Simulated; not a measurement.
# Run report: BP, field-gradient calculation

The run: field-gradient calculation of BP (I4/mmm, 2 atoms in the cell). Method and program: DFT, PBE, all-electron PAW with datasets made for the crystal, scalar-relativistic, no spin polarisation.

It belongs to a series of runs on one base structure; here: x and y stretched by +3 %, z held, crystal datasets.

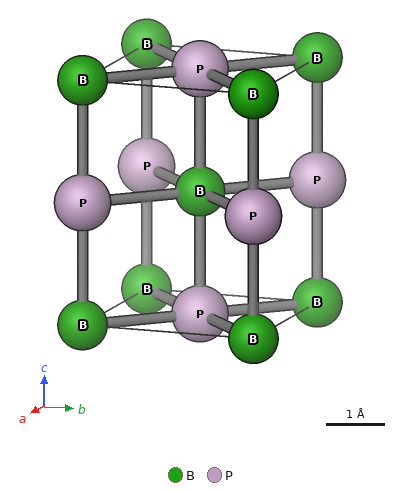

Fig. 1: The structure as given in the input (ball-and-stick view of the cell 2 times as large as that of the calculation, set on its symmetry axes, seen slightly off an axis). Near neighbours in the crystal (not all of them lie inside the picture): B has 6 P at 2.16 to 2.22 Å; P has 6 B at 2.16 to 2.22 Å.

### Results in brief

- outcome: converged
- space group (tolerance 0.01 Å): I4/mmm (139)
- electrons in bands (core shells apart): 8
- free energy: −9983.8579 eV
- Fermi energy: 11.925 eV
- pressure: −8.18 GPa
- field gradient V_zz (10²¹ V/m²): B −0.21, P −1.05
- largest force (length of the vector): under 0.001 eV/Å
- hardware: 1 thread of an Arm (aarch64) CPU, shared host
- wall time: 15 s
- peak memory: 0.44 GiB

The cell is under a tension of 8.2 GPa at this level, so it is not at its equilibrium volume.

### Input
```yaml
crystal:
  lattice:
    - [0.0, 2.2245937092, 2.1597997177]
    - [2.2245937092, 0.0, 2.1597997177]
    - [2.2245937092, 2.2245937092, 0.0]
  atoms:
    - { symbol: B, position: [0.0, 0.0, 0.0] }
    - { symbol: P, position: [0.5, 0.5, 0.5] }
kpoints:
  mp_grid: { grid: [16, 16, 16] }
scf:
  occupations: { method: fermi_dirac, width: 0.05 }
hamiltonian:
  xc: pbe
  pseudopotentials: { kind: all_electron, datasets: crystal }
output:
  forces: true
  stress: true
  eigenvalues: true
  efg: { contact_densities: true }
```

Command:
```bash
dft run input.yaml --threads 1 --pin off --max-ram 2048MiB --backend cpu --events-out ev --progress --plain --runs-dir out
```

### What the program printed
```
hamiltonian.pseudopotentials.datasets: crystal makes datasets for this crystal and solves the spheres of its atoms anew in each pass: cutoff 260.0 eV, the density's 1040.0 eV; recipe d87f1d117fe6.33, for an error of 0.50 meV an atom under PBE, 1.0 meV for the cell; an energy difference from a run of another recipe may be off by several times the error for the cell, under r2SCAN by more, where some 0.1 meV an atom stays at smaller errors; B in spheres of 1.027 Å, 3 of its electrons in bands; P in spheres of 1.127 Å, 5 of its electrons in bands
Engine: dft, aarch64-unknown-linux-gnu
Pseudopotentials: kind: all_electron
Pseudopotential: B, paw, valence charge 3, recommended cutoff 260 eV (normal), crystal/all_electron/pbe/scalar/gaussian/B, Koelling and Harmon's equation, gaussian nucleus
Pseudopotential: P, paw, valence charge 5, recommended cutoff 260 eV (normal), crystal/all_electron/pbe/scalar/gaussian/P, Koelling and Harmon's equation, gaussian nucleus
Functional definition: PBE
  parameter kappa = 0.804
  parameter beta = 0.06672455060314922
  exchange = pbe_x(kappa = kappa, mu = beta*pi^2/3)
  correlation = pbe_c(beta = beta)
Crystal: 2 atoms, lattice volume = 21.377 Å³
Basis set: ecut = 260 eV, 181 PW (Γ), exchange–correlation on 36×36×36 points (8 copies of the dense FFT grid, shifted against one another)
Bands: 8, of which v1, the nominal top of the filled ones, is band 4 counted from 1 (3 counted from 0)
Symmetry: 16 space group operations
Space group: I4/mmm (ITA 139), of the structure as read, at distance tolerance 2.8e-5 Å
k-points: 349 of 4096
Non-local potential: B, projectors of the file, l = 0: 1, l = 1: 1
Non-local potential: P, projectors of the file, l = 0: 1, l = 1: 1
PAW form: soft (Blöchl's): semilocal exchange-correlation on the pseudo side does not see the compensation charge
PAW one-centre angular grid: B, 110 points (default); XC on its mesh's 1985 points in the sphere
PAW one-centre angular grid: P, 110 points (default); XC on its mesh's 1925 points in the sphere
Initial density: superposition of atomic densities (neutral atoms: chi_scale 0, normalization atom)
Initial wavefunctions: pseudopotential atomic-orbital guess
Functional: x = pbe(κ = 0.804, μ = 0.2195149727645171), c = pbe(β = 0.06672455060314922)
iter 1 solved again at ethr=6.43e-3 eV; its pass at ethr=1.00e-1 eV (dr2=5.15e-1 eV) is discarded
SCF iter   1: F=—  HF=-9983.893811 eV  |F-HF|=—  |Δ(HF+E_count)|=         —  Δρ=5.02e-2  dr2=5.87e-1  ethr=6.43e-3  ⟨swp⟩=3.3  Hψ=16425  notcnv=0
preconditioner: auto → none  [metal: Δε(μ)=0.007 eV  Ē_g=12.251 eV  σ=0.050 eV  W_gap=0.04  n_scr=0 (ndim 8)  ℏωp=22.7 eV  f_vac=0.003  D(μ)=0.75/eV (n_scr^D=8)]
iter 2 solved again at ethr=4.44e-4 eV; its pass at ethr=6.43e-3 eV (dr2=3.55e-2 eV) is discarded
SCF iter   2: F=—  HF=-9983.825362 eV  |F-HF|=—  |Δ(HF+E_count)|=   6.84e-2  Δρ=1.66e-2  dr2=3.73e-2  ethr=4.44e-4  ⟨swp⟩=2.6  Hψ=12979  notcnv=0  defer=78
SCF iter   3: F=—  HF=-9983.849806 eV  |F-HF|=—  |Δ(HF+E_count)|=   2.44e-2  Δρ=8.09e-3  dr2=1.01e-2  ethr=4.44e-4  ⟨swp⟩=2.9  Hψ=6107  notcnv=0  defer=16
SCF iter   4: F=—  HF=-9983.857110 eV  |F-HF|=—  |Δ(HF+E_count)|=   7.30e-3  Δρ=7.46e-4  dr2=4.26e-5  ethr=1.26e-4  ⟨swp⟩=3.0  Hψ=7884  notcnv=0  defer=26
SCF iter   5: F=—  HF=-9983.857893 eV  |F-HF|=—  |Δ(HF+E_count)|=   7.83e-4  Δρ=2.21e-4  dr2=7.53e-6  ethr=5.32e-7  ⟨swp⟩=3.2  Hψ=7827  notcnv=0  defer=12
SCF iter   6: F=—  HF=-9983.857896 eV  |F-HF|=—  |Δ(HF+E_count)|=   2.18e-6  Δρ=3.28e-5  dr2=3.94e-8  ethr=9.41e-8  ⟨swp⟩=2.2  Hψ=4425  notcnv=0  defer=8
SCF iter   7: F=-9983.857896 eV  HF=-9983.857896 eV  |F-HF|=7.21e-9  |Δ(HF+E_count)|=   1.67e-7  Δρ=5.82e-6  dr2=9.70e-9  ethr=4.93e-10  ⟨swp⟩=3.2  Hψ=5834  notcnv=0  defer=2
SCF 1 converged in 7 iterations: F = -9983.857897 eV  dr2 = 9.70e-9
  Residual-converged pass: ⟨swp⟩=3.0  Hψ=4936  notcnv=0  max |occ|·‖R‖ = 5.3e-6 eV (tolerance 5.3e-6 eV)  dr2=1.07e-8  dr2_onsite=3.50e-9  max |Δocc| = 1.3e-9
  greatest PAW one-centre occupation: 0.606 electrons in one spin orbital (limit 2), on the P atom at site 1 (counted from 0), in its partial waves of l = 0
SCF converged after 7 iterations
Free energy (F): -9983.857897 eV
Harris-Foulkes:  -9983.857897 eV  (|F-HF|=7.21e-9)
Internal energy: -9983.851257 eV  (E = F + TS)
E sigma→0 (E₀):  -9983.854577 eV
Entropy (-TS):   -0.006640 eV (-3.320 meV/atom)
Past the cutoff: the bands carry plane waves up to 1.75 times it, of which those up to 1.5 times it add -0.000174 eV an atom, each by itself; the spheres take 0.000110 eV an atom off the energy for waves past 1.75 times it
By the cutoff:   a pressure is off by up to 0.006 GPa (1.2 times the spheres' own share and the shells' term, over an atom's volume, and 0.004 GPa: a bound that held against runs at twice the plane waves)
Past the cutoffs: a stress includes 0.0005 GPa for waves and charges beyond them, in addition to the slope of what the spheres take
In the spheres:  the bands' charges fall short by 3.6e-7 e at most (sound up to 1e-3)
Fermi energy:    11.924696 eV
--- Per-component energies (eV) ---
  E_band       = 43.890497
  E_kinetic    = 112.300509
  E_local      = 14.649645  (includes V_loc(G=0)·N_el)
  E_nonlocal   = 6.983050
  E_hartree    = 5.698766
  E_xc         = -81.926245
  E_vxc        = -105.594365  (∫ρ·V_xc dr)
  E_paw        = -9929.511660  (= ΣΔE_a)
  E_vpaw       = -191.901779  (= ΣTr[D̂ρ^β])
  E_ewald      = -308.101183
  E_smearing   = -0.006640  (= −TS)
  E_closure    = 196.055861  (closes the sum)
  Σ components = -9983.857897   (vs F -9983.857897, Δ=0.00e0)
  The terms above E_closure are by the made datasets' own strengths, without shells solved beside the bands.
--- Forces (eV/Å), atoms counted from 1 ---
  atom   1  B      0.00000000     0.00000000     0.00000000
  atom   2  P      0.00000000     0.00000000    -0.00000000
  max |Σ_I F_I| component: 7.89e-31 eV/Å
--- Stress (GPa, compression-positive) ---
       -9.125917       0.000000       0.000000
        0.000000      -9.125917       0.000000
        0.000000       0.000000      -6.285694
  P = ⅓ Tr σ = -8.1792 GPa (-81.792 kbar)
--- PAW observables at the nuclei: V_zz in 10²¹ V/m², potentials from the cell's mean, atoms counted from 1 ---
  atom   1  B  V_zz =    -0.211968   η = 0.0000   by run symmetry: allowed
            electrostatic potential = -326.648873 V   contact ρ = 487.678185 e/Å³
  atom   2  P  V_zz =    -1.053239   η = 0.0000   by run symmetry: allowed
            electrostatic potential = -1496.131067 V   contact ρ = 16038.162532 e/Å³
--- Band table (eV; the first three rows and the last of 349) ---
  k-point 0: bands = ["-4.3430", "11.5336", "12.1425", "12.1425", "17.4798", "19.6561"]
  k-point 1: bands = ["-4.2632", "11.2362", "11.8889", "12.1091", "17.6763", "19.0816"]
  k-point 2: bands = ["-4.0244", "10.0699", "11.7530", "12.0280", "17.8092", "17.9719"]
  k-point 348: bands = ["1.9534", "3.4843", "7.7870", "7.7870", "8.5402", "14.7153"]
```
